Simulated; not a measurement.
## Sc2C MXene sheet: phonon-mediated transition temperature

What Tc do the phonons of Sc2C MXene sheet give, and how does it depend on μ*? The cell shown first is a relaxed one, from steps not shown here.

Main program and level: unnamed code; DFT PBEsol, scalar-relativistic, plane waves, PAW.

## (1) The cell after earlier relaxation steps

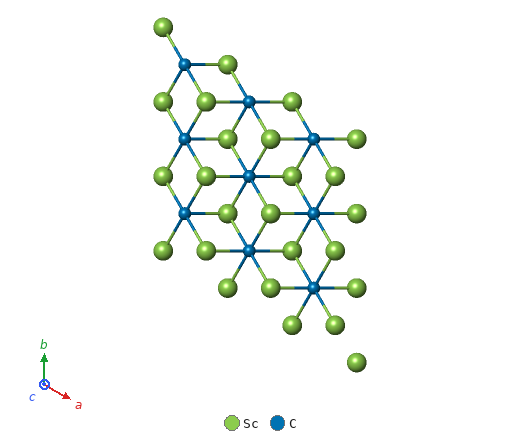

The starting structure, seen from above (scandium green, carbon blue). 3×3×1 cells are drawn. Bonds to atoms that aren't drawn are left out. Some periodic images of atoms are drawn too.

The cell holds 3 atoms: 2 Sc and 1 C. Cell: a = 3.275 Å, b = 3.275 Å, c = 28.400 Å, α = 90.0°, β = 90.0°, γ = 120.0°. Vacuum lies along c.

## (2) Resistivity: q 3×3×1, k 9×9×1, scattering 12×12×1

The run that gives the couplings also evaluates McMillan's and Allen and Dynes's formulas and, where asked, the Eliashberg equations, over a range of μ*.

File input.yaml:

```yaml
crystal:
  lattice:
    - [3.2745485395, 0.0, 0.0]
    - [-1.6372742697, 2.8358422212, 0.0]
    - [0.0, 0.0, 28.40000008]
  atoms:
    - { symbol: Sc, position: [0.0, 0.0, 0.2268447868] }
    - { symbol: C, position: [0.3333333333, 0.6666666667, 0.2693661964] }
    - { symbol: Sc, position: [0.6666666667, 0.3333333333, 0.311887606] }
  periodic: [true, true, false]
kpoints:
  mp_grid: { grid: [9, 9, 1] }
hamiltonian:
  xc: pbesol
scf:
  occupations: { method: methfessel_paxton, width: 0.2 }
output:
  eigenvalues: true
phonons:
  method: dfpt
  qmesh: [3, 3, 1]
  temperatures: { t_max: 1000, t_step: 50 }
  qpath:
    path:
      - [0.0, 0.0, 0.0]
      - [0.5, 0.0, 0.0]
      - [0.33333333, 0.33333333, 0.0]
      - [0.0, 0.0, 0.0]
    npoints: 10
  electrical_resistivity:
    mesh: [12, 12, 1]
    temperatures: [20.0, 50.0, 77.0, 100.0, 150.0, 200.0, 300.0, 400.0, 600.0, 800.0]
  superconductivity: { mesh: [12, 12, 1] }
```

Launch:

```
dft run input.yaml --threads 4 --pin off --max-ram 16384MiB --backend cpu --events-out ev --progress --plain --runs-dir out
```

Numbers of over 12 decimals in the logs are rounded to 6 here.

Log:

```text
Warning: crystal.symmetry: narrowed to the stabiliser of the run's FFT grids — unitary ops 12 → 6. A phonons.method: dfpt run fills in the rows of the dynamical matrix that it does not solve by its symmetry operations, which is exact only for operations that map its FFT grids onto themselves: filled in by any other, the frequencies could depend on the order in which like atoms are typed, or, by more than the grids' own error, on where the crystal sits among the grids' points. Excluded: 6 operations. The run can therefore solve more perturbations, solve them on more k-points, or both, and cost more. [rest of the remark cut]
Engine: dft, aarch64-unknown-linux-gnu
Pseudopotentials: kind: paw
Pseudopotential: Sc, paw, valence charge 11, recommended cutoff 420 eV (normal), Sc.paw
Pseudopotential: C, paw, valence charge 4, recommended cutoff 420 eV (normal), C.paw
Functional definition: PBEsol
  exchange = pbesol_x
  correlation = pbesol_c
Crystal: 3 atoms, lattice volume = 263.725 Å³
Basis set: ecut = 420 eV, 5267 PW (Γ), exchange–correlation on 48×48×384 points (8 copies of the dense FFT grid, shifted against one another)
Bands: 17, of which v1, the nominal top of the filled ones, is band 13 counted from 1 (12 counted from 0)
Symmetry: 12 space group operations
k-points: 12 of 81 (irreducible under 6 space group operations, time reversal used)
Non-local potential: Sc, projectors of the file, l = 0: 3, l = 1: 2, l = 2: 3, l = 3: 1
Non-local potential: C, projectors of the file, l = 0: 2, l = 1: 2, l = 2: 1
PAW form: soft (Blöchl's): semilocal exchange-correlation on the pseudo side does not see the compensation charge
PAW frozen core: Sc, regenerated for the run's functional, and the local potential with it (the file was generated under x = pbe(κ = 0.804, μ = 0.219515), c = pbe(β = 0.066725))
PAW frozen core: C, regenerated for the run's functional, and the local potential with it (the file was generated under x = pbe(κ = 0.804, μ = 0.219515), c = pbe(β = 0.066725))
PAW one-centre angular grid: Sc, 590 points (default); XC on 64 Gauss nodes
PAW one-centre angular grid: C, 110 points (default); XC on 64 Gauss nodes
Initial density: superposition of atomic densities (neutral atoms: chi_scale 0, normalization atom), corrected by the library's trained network
Initial wavefunctions: pseudopotential atomic-orbital guess
Functional: x = pbesol(κ = 0.804, μ = 0.123457), c = pbesol(β = 0.046)
SCF iter   1: F=—  HF=-4469.628353 eV  |F-HF|=—  |Δ(HF+E_count)|=         —  Δρ=3.64e-3  dr2=7.01e-2  ethr=1.77e-3  ⟨swp⟩=7.8  Hψ=1304  notcnv=0
preconditioner: auto → LDOS  [metal: Δε(μ)=0.092 eV  Ē_g=4.804 eV  σ=0.200 eV  W_gap=0.35  n_scr=16 (ndim 8)  ℏωp=7.2 eV  f_vac=0.721  D(μ)=3.74/eV (n_scr^D=14)  β→1.0]
SCF iter   2: F=—  HF=-4469.622185 eV  |F-HF|=—  |Δ(HF+E_count)|=   6.17e-3  S|Δr|=    0.00e0  Δρ=2.56e-3  dr2=2.25e-2  ethr=2.70e-4  ⟨swp⟩=2.8  Hψ=412  notcnv=0
SCF iter   3: F=—  HF=-4469.619424 eV  |F-HF|=—  |Δ(HF+E_count)|=   2.76e-3  S|Δr|=    0.00e0  Δρ=5.87e-4  dr2=1.16e-3  ethr=8.64e-5  ⟨swp⟩=2.8  Hψ=289  notcnv=0
SCF iter   4: F=—  HF=-4469.619546 eV  |F-HF|=—  |Δ(HF+E_count)|=   1.23e-4  S|Δr|=    0.00e0  Δρ=1.58e-4  dr2=1.25e-4  ethr=4.46e-6  ⟨swp⟩=3.2  Hψ=374  notcnv=0
SCF iter   5: F=—  HF=-4469.619598 eV  |F-HF|=—  |Δ(HF+E_count)|=   5.11e-5  S|Δr|=    0.00e0  Δρ=8.05e-5  dr2=4.44e-5  ethr=4.80e-7  ⟨swp⟩=3.1  Hψ=389  notcnv=0
SCF iter   6: F=—  HF=-4469.619595 eV  |F-HF|=—  |Δ(HF+E_count)|=   2.86e-6  S|Δr|=    0.00e0  Δρ=1.93e-5  dr2=3.77e-6  ethr=1.71e-7  ⟨swp⟩=2.6  Hψ=354  notcnv=0
SCF iter   7: F=—  HF=-4469.619596 eV  |F-HF|=—  |Δ(HF+E_count)|=   1.38e-6  S|Δr|=    0.00e0  Δρ=1.33e-5  dr2=8.77e-7  ethr=1.45e-8  ⟨swp⟩=3.1  Hψ=419  notcnv=0
SCF iter   8: F=—  HF=-4469.619601 eV  |F-HF|=—  |Δ(HF+E_count)|=   5.06e-6  S|Δr|=    0.00e0  Δρ=3.65e-6  dr2=3.49e-8  ethr=3.37e-9  ⟨swp⟩=2.8  Hψ=378  notcnv=0
SCF iter   9: F=—  HF=-4469.619601 eV  |F-HF|=—  |Δ(HF+E_count)|=   1.12e-7  S|Δr|=    0.00e0  Δρ=1.14e-6  dr2=4.41e-9  ethr=1.34e-10  ⟨swp⟩=3.3  Hψ=445  notcnv=0
SCF iter  10: F=—  HF=-4469.619601 eV  |F-HF|=—  |Δ(HF+E_count)|=   6.21e-9  S|Δr|=    0.00e0  Δρ=2.10e-7  dr2=1.54e-10  ethr=1.70e-11  ⟨swp⟩=3.4  Hψ=430  notcnv=0
[...]
SCF 1 converged in 11 iterations: F = -4469.619601 eV  dr2 = 2.78e-12
  greatest PAW one-centre occupation: 0.998 electrons in one spin orbital (limit 2), on the Sc atom at site 2 (counted from 0), in its partial waves of l = 0
phonons: the bands overlap, so this run is a metal and interpolates without the dipole-dipole term. If the crystal is really an insulator or semiconductor, its LO-TO splitting is missing
NSCF: frozen V_eff on 12 k-points
NSCF: frozen V_eff on 25 k-points
DFPT response loops at q = (0, 0, 0) (fractional): preconditioner auto → none (partly filled bands, converged f_vac=0.719); β = 0.50; Broyden in place of MSR1
NSCF: frozen V_eff on 90 k-points
DFPT response loops at q = (0, 0.333333, 0) (fractional): mixed as the last ones told, above
NSCF: frozen V_eff on 90 k-points
DFPT response loops at q = (0.333333, 0.333333, 0) (fractional): mixed as the last ones told, above
k-points: 12 of 81
[...]
SCF iter   2: F=—  HF=-4469.622185 eV  |F-HF|=—  |Δ(HF+E_count)|=   6.17e-3  S|Δr|=    0.00e0  Δρ=2.56e-3  dr2=2.25e-2  ethr=2.70e-4  ⟨swp⟩=2.8  Hψ=412  notcnv=0
SCF iter   3: F=—  HF=-4469.619424 eV  |F-HF|=—  |Δ(HF+E_count)|=   2.76e-3  S|Δr|=    0.00e0  Δρ=5.87e-4  dr2=1.16e-3  ethr=8.64e-5  ⟨swp⟩=2.8  Hψ=289  notcnv=0
SCF iter   4: F=—  HF=-4469.619546 eV  |F-HF|=—  |Δ(HF+E_count)|=   1.23e-4  S|Δr|=    0.00e0  Δρ=1.58e-4  dr2=1.25e-4  ethr=4.46e-6  ⟨swp⟩=3.2  Hψ=374  notcnv=0
SCF iter   5: F=—  HF=-4469.619598 eV  |F-HF|=—  |Δ(HF+E_count)|=   5.11e-5  S|Δr|=    0.00e0  Δρ=8.05e-5  dr2=4.44e-5  ethr=4.80e-7  ⟨swp⟩=3.1  Hψ=389  notcnv=0
SCF iter   6: F=—  HF=-4469.619595 eV  |F-HF|=—  |Δ(HF+E_count)|=   2.86e-6  S|Δr|=    0.00e0  Δρ=1.93e-5  dr2=3.77e-6  ethr=1.71e-7  ⟨swp⟩=2.6  Hψ=354  notcnv=0
SCF iter   7: F=—  HF=-4469.619596 eV  |F-HF|=—  |Δ(HF+E_count)|=   1.38e-6  S|Δr|=    0.00e0  Δρ=1.33e-5  dr2=8.77e-7  ethr=1.45e-8  ⟨swp⟩=3.1  Hψ=419  notcnv=0
SCF iter   8: F=—  HF=-4469.619601 eV  |F-HF|=—  |Δ(HF+E_count)|=   5.06e-6  S|Δr|=    0.00e0  Δρ=3.65e-6  dr2=3.49e-8  ethr=3.37e-9  ⟨swp⟩=2.8  Hψ=378  notcnv=0
SCF iter   9: F=—  HF=-4469.619601 eV  |F-HF|=—  |Δ(HF+E_count)|=   1.12e-7  S|Δr|=    0.00e0  Δρ=1.14e-6  dr2=4.41e-9  ethr=1.34e-10  ⟨swp⟩=3.3  Hψ=445  notcnv=0
[...]
6×6×1                     1.6972              1.5199    0.2797    0.3138          32.454
          3×3×1                     1.9297              1.3425    0.2243    0.2407          30.692
  resistivity on the deck's mesh, µΩ·cm:
     T (K)       trace/2  mesh converged            xx            yy            zz    lowest order   relaxation time
     20.00     1.4711e-2              no     1.4711e-2     1.4711e-2      0.0000e0       3.0831e-2         3.1165e-2
     50.00      1.2553e0              no      1.2553e0      1.2553e0      0.0000e0        2.2758e0          1.3790e0
     77.00      6.3692e0              no      6.3692e0      6.3692e0      0.0000e0        9.0404e0          6.1443e0
    100.00      1.3727e1              no      1.3727e1      1.3727e1      0.0000e0        1.7275e1          1.2651e1
    150.00      3.5028e1              no      3.5028e1      3.5028e1      0.0000e0        3.9537e1          3.1445e1
    200.00      5.9833e1              no      5.9833e1      5.9833e1      0.0000e0        6.4796e1          5.3599e1
    300.00      1.1208e2              no      1.1208e2      1.1208e2      0.0000e0        1.1770e2          1.0077e2
    400.00      1.6438e2              no      1.6438e2      1.6438e2      0.0000e0        1.7127e2          1.4846e2
    600.00      2.6889e2              no      2.6889e2      2.6889e2      0.0000e0        2.7975e2          2.4474e2
    800.00      3.7275e2              no      3.7275e2      3.7275e2      0.0000e0        3.8847e2          3.4126e2
  sheet resistance at 20 K: 0.05180 Ω
  mean free path at 20 K (of a tensor half of its trace): 38564 nm by what each carries, 34100 by the Fermi surface alone
  sheet resistance at 50 K: 4.420 Ω
  mean free path at 50 K (of a tensor half of its trace): 511 nm by what each carries, 400 by the Fermi surface alone
  sheet resistance at 77 K: 22.43 Ω
  mean free path at 77 K (of a tensor half of its trace): 101 nm by what each carries, 78.8 by the Fermi surface alone
  sheet resistance at 100 K: 48.33 Ω
  mean free path at 100 K (of a tensor half of its trace): 45.3 nm by what each carries, 36.5 by the Fermi surface alone
  Hall coefficient in a weak field at 100 K (along the normal): 1.183e-9 m³/C (as a tensor it moves by 35.8 % between the two finest meshes); by each state's relaxation time: 9.840e-10 m³/C; by a constant relaxation time: 1.217e-9 m³/C
  sheet resistance at 150 K: 123.3 Ω
  mean free path at 150 K (of a tensor half of its trace): 16.6 nm by what each carries, 14.3 by the Fermi surface alone
  Hall coefficient in a weak field at 150 K (along the normal): 1.238e-9 m³/C (as a tensor it moves by 17.2 % between the two finest meshes); by each state's relaxation time: 9.664e-10 m³/C; by a constant relaxation time: 1.074e-9 m³/C
  sheet resistance at 200 K: 210.7 Ω
  mean free path at 200 K (of a tensor half of its trace): 9.37 nm by what each carries, 8.38 by the Fermi surface alone
  Hall coefficient in a weak field at 200 K (along the normal): 1.134e-9 m³/C (as a tensor it moves by 9.8 % between the two finest meshes); by each state's relaxation time: 8.709e-10 m³/C; by a constant relaxation time: 8.932e-10 m³/C
  sheet resistance at 300 K: 394.6 Ω
  mean free path at 300 K (of a tensor half of its trace): 4.81 nm by what each carries, 4.48 by the Fermi surface alone
  Hall coefficient in a weak field at 300 K (along the normal): 8.252e-10 m³/C (as a tensor it moves by 7.3 % between the two finest meshes); by each state's relaxation time: 6.076e-10 m³/C; by a constant relaxation time: 5.976e-10 m³/C
  sheet resistance at 400 K: 578.8 Ω
  mean free path at 400 K (of a tensor half of its trace): 3.22 nm by what each carries, 3.05 by the Fermi surface alone
  Hall coefficient in a weak field at 400 K (along the normal): 5.906e-10 m³/C (as a tensor it moves by 10.3 % between the two finest meshes); by each state's relaxation time: 4.030e-10 m³/C; by a constant relaxation time: 4.048e-10 m³/C
  sheet resistance at 600 K: 946.8 Ω
  mean free path at 600 K (of a tensor half of its trace): 1.93 nm by what each carries, 1.87 by the Fermi surface alone
  Hall coefficient in a weak field at 600 K (along the normal): 2.855e-10 m³/C (as a tensor it moves by 27.5 % between the two finest meshes); by each state's relaxation time: 1.346e-10 m³/C; by a constant relaxation time: (none: it, or that of a finer mesh, parts from a neighbouring mesh's by over half of the finer one's)
  sheet resistance at 800 K: 1312 Ω
  mean free path at 800 K (of a tensor half of its trace): 1.37 nm by what each carries, 1.35 by the Fermi surface alone
  the resistivity times a path that all electrons share, by the Fermi surface of the deck's mesh alone (half of the trace): 5.017e-15 Ω·m²
  not converged in the mesh (λ; λ_tr; the resistivity at 20 K by 21.34 %; the resistivity at 50 K by 10.41 %; the resistivity at 77 K by 12.97 %; the resistivity at 100 K by 13.36 %; the resistivity at 150 K by 13.96 %; the resistivity at 200 K by 13.84 %; the resistivity at 300 K by 11.68 %; the resistivity at 400 K by 9.01 %; the resistivity at 600 K by 5.59 %; the resistivity at 800 K by 4.15 %): between neighbour [...]
  vibrations of 9 cells: unjudged by the run; compare a larger repeat
  the changes of the potential over all sites missed a rigid shift's by 0.22 % (the site terms' by 0.00 %)
  at the force constants' own smearing the fine mesh and the k-points of their solves give squared frequencies that differ by 3.9 % of the larger at the most, at (0, 0, 0)
--- Superconductivity: potentials and phonons of a 3×3×1 supercell ---
           mesh         λ    ħω_log (meV)  μ* declared at (meV)
        12×12×1    0.2311          31.690               39.606
          6×6×1    0.2797          32.454               39.762
          3×3×1    0.2243          30.692               36.968
  λ by the species' shares of the modes' patterns: Sc 0.1547, C 0.0764
  with the Fermi level up to 70.6 meV (the hardest mode) off, states and modes as they are: density of states 1.3945 to 1.6302 /eV of one spin and cell, λ 0.2213 to 0.2642
  transition temperature on the deck's mesh (K), isotropic and anisotropic, restricted to the Fermi surface (FSR) and over the full bandwidth (FBW), and the last with the density of states resolved in a narrower window:
        μ*   McMillan   Allen–Dynes      iso. FSR      iso. FBW    aniso. FSR    aniso. FBW  narrow window
      0.08      0.032         0.032    none_found    none_found    none_found    none_found     none_found
      0.10      0.005         0.005    none_found    none_found    none_found    none_found     none_found
      0.12      0.000         0.000    none_found    none_found    none_found    none_found     none_found
      0.13      0.000         0.000    none_found    none_found    none_found    none_found     none_found
      0.14      0.000         0.000    none_found    none_found    none_found    none_found     none_found
      0.16      0.000         0.000    none_found    none_found    none_found    none_found     none_found
      0.20      0.000         0.000    none_found    none_found    none_found    none_found     none_found
  none_found: no transition down to 0.1 K
  isotope coefficients −∂ln Tc/∂ln M under μ* = 0.13, the force constants as they are, of the isotropic transitions restricted to the Fermi surface and over the full bandwidth: Sc - and -, C - and -
  not converged in the mesh (λ): between neighbouring meshes, the two finest first, λ moves by 21.04 % and 19.81 % and the anisotropic transition temperature over the full bandwidth at μ* = 0.13 by nothing (neither mesh has one) and nothing (neither mesh has one); converged means that the two finest part by at most 2.00 % and 5.00 %
  vibrations of 9 cells: unjudged by the run; compare a larger repeat
  the changes of the potential over all sites missed a rigid shift's by 0.22 % (the site terms' by 0.00 %)
  at the force constants' own smearing the fine mesh and the k-points of their solves give squared frequencies that differ by 3.9 % of the larger at the most, at (0, 0, 0)
[key lines of the parts left out:]
SCF converged after 11 iterations
Free energy (F): -4469.619601 eV
Fermi energy:    -4.177927 eV
```

Wall time 2.5 min (4 threads of Arm Neoverse V1, shared host); peak memory 2.8 GiB; 9.7 min of CPU time.

Reading the cycles: dr2 is the Hartree energy of the density residual (eV), the measure of convergence; HF is the Harris–Foulkes estimate of the energy, which meets the free energy F at convergence.

Numbers from this step:

| Property | Result |
| --- | --- |
| metallic on mesh | yes |
| gap on the k-mesh | 0 eV |
| zero point energy | 0.1645 eV/cell |
| share of imaginary modes in the plain interpolation between solved wavevectors | 0 |
| highest frequency, solved or plainly interpolated | 560.2 cm⁻¹ |
| cell height | 28.4 Å |
| sheet resistance 300K | 394.6 Ω/square, mean in the plane |
| resistivity at 300 K | 112.1 μΩ cm, mean of the axes, of the whole cell with its vacuum |
| coupling constant λ | 0.2311 |
| density of states at the Fermi level | 1.464 states/eV a spin and cell |
| log mean phonon energy ħω_log | 31.69 meV |
| transport coupling constant λ_tr | 0.2688, 0.2688, 0 (xx, yy, zz) |
| Drude plasma energy | 1.539, 1.539, 0 eV (xx, yy, zz), of the whole cell with its vacuum |
| second-moment phonon energy ħω₂ | 39.61 meV |

An empty cell: under 1 mK by a formula, or no transition down to the floor of the Eliashberg search. Transition temperatures:

```csv
μ*,McMillan Tc (K),Allen–Dynes Tc (K)
0.08,0.0319,0.0322
0.1,0.0053,0.00533
0.12,-,-
0.13,-,-
0.14,-,-
0.16,-,-
0.2,-,-
```

(Part 1 of 2 ends here.)

[Logs are printed without paths, hosts, clocks, repeated set-up lines and the standing remarks that a program may print on its own settings, such as how far it seeks lower states.]

[Hosts, paths, dates, database ids (printed as entryN), source tags and the programs' standing remarks are cut or masked in the printed files.]
